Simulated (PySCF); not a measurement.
# C5H7NO2Si: what the fields show

| atom | x (Å) | y (Å) | z (Å) |
| --- | --- | --- | --- |
| N | 3.5397 | 0.2581 | 0.0529 |
| C | 2.4196 | 0.1221 | 0.2319 |
| C | 0.9972 | -0.0360 | 0.4312 |
| C | 0.5224 | -1.3142 | -0.2785 |
| O | -0.8233 | -1.5830 | -0.0179 |
| Si | -2.0489 | -0.5108 | -0.0356 |
| C | -1.2121 | 1.1973 | 0.2668 |
| O | -1.7654 | 2.1894 | 0.6756 |
| C | 0.2710 | 1.2182 | -0.0816 |
| H | 0.8090 | -0.1496 | 1.5065 |
| H | 0.6821 | -1.2177 | -1.3597 |
| H | 1.0971 | -2.1747 | 0.0818 |
| H | -2.6869 | -0.4462 | -1.3507 |
| H | -2.8870 | -0.9270 | 1.0722 |
| H | 0.7324 | 2.1226 | 0.3258 |
| H | 0.3455 | 1.2604 | -1.1731 |

Geometry: GFN2-xTB.

Level of theory: PySCF 2.14.0, PBE0/pcSseg-1, SCF density, gas phase, non-relativistic.

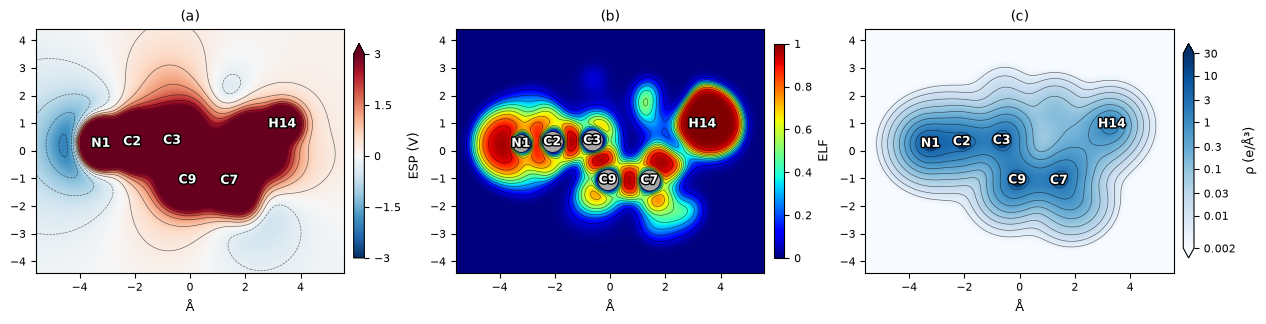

Figure 1. (a) molecular electrostatic potential; (b) ELF; (c) electron density on the plane of atoms C2, C3 and C9. Grey discs cover the atomic cores in the ELF map.

### Interpret the plot.

The plane passes through N, C and H nuclei.
C–N (1.14 Å): ρ is about 3.6 e/Å³ halfway; the ELF peaks at about 0.85 between the atoms; a multiple bond.
C–C (1.44 Å): the density is about 1.8 e/Å³ at the midpoint; the ELF peaks at about 0.95 between the atoms, as expected for a covalent bond.
The ELF also peaks beside N1, away from the bonds: lone-pair regions.
In this plane, outside the dense part of the molecule, the potential is most negative (−2.0 V) near N1.

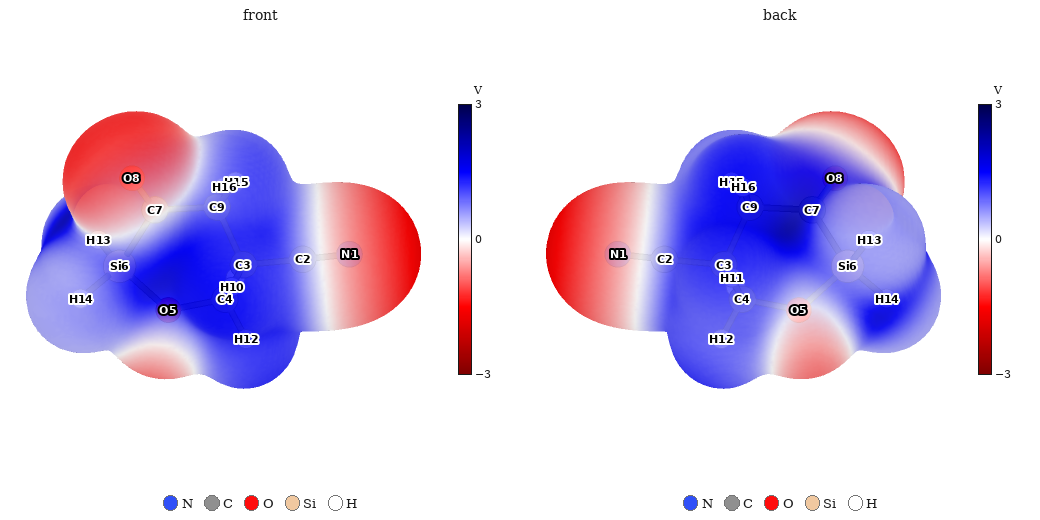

Figure 2. The molecular electrostatic potential painted on the density surface at 0.002 e/bohr³, seen from the front and from behind; the colour scale runs from red (negative) to blue (positive).

### Which sites attract a positive test charge, and which a negative one?

A positive charge is drawn to the negative regions and a negative charge to the positive ones. The most negative region (about −1.6 V) lies over N1, the most positive (about +2.0 V) over Si6 and C9. N1 is a likely acceptor of a hydrogen bond.

### What dipole moment does the calculation give?

Its dipole moment is 2.64 D.

Time and hardware: the PBE0/pcSseg-1 NMR shielding run behind this (16 atoms in its input) took 38 s of wall time on one thread of Arm Neoverse V1, with a peak memory of 0.85 GiB. The host was shared, so the time is rough.
